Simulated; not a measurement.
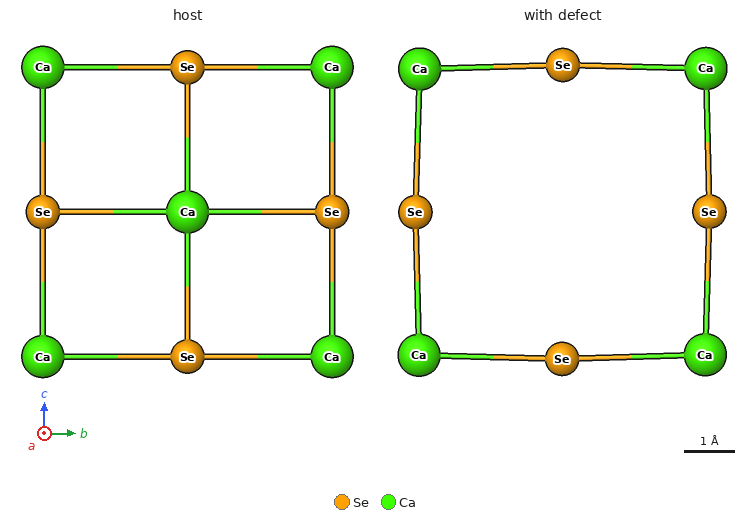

Left: perfect CaSe. Right: the same region with one point defect, after relaxing the atoms in a supercell of 64 sites. Style: ball-and-stick. Shown: the atoms within 5.4 Å of one point, in a slice 4.2 Å thick across the line of sight, along the a axis.

Method: DFT, PBEsol, PAW, plane waves. (plane-wave cutoff 420 eV; k-point mesh 1 × 1 × 1; mesh shifted by (0.25, 0.25, 0.25); collinear spin) Fermi-Dirac smearing of 0.01 eV. A uniform background neutralises the charged cell. The axes drawn are those of the host's conventional cell.

Which defect is it?

A calcium atom is taken out (a vacancy).

The charge state of the cell is +1.

What does the relaxation do around it?

Around the empty Ca site the host had 6 Se at 2.93 Å; after relaxation the nearest atoms are 6 Se at 2.98 to 2.99 Å. Of the host's atoms, a calcium atom moves furthest from its site, by 0.05 Å. The cell's net moment is 0.98 μB.

Limits of the set-up: the cell is charged, on a uniform background, and energies carry no finite-size correction.

The PBEsol relaxation behind this (63 atoms in its input) took 9.7 s on one NVIDIA H100 GPU, with 11 threads of AMD EPYC 7R13. Command: `dft run in.yaml --threads 11 --pin off --max-ram 112100MiB --runs-dir r --events-out ev --progress --plain --backend cuda --devices 0, --max-vram 75GiB`. The machine was shared with other jobs. The program was a development build.
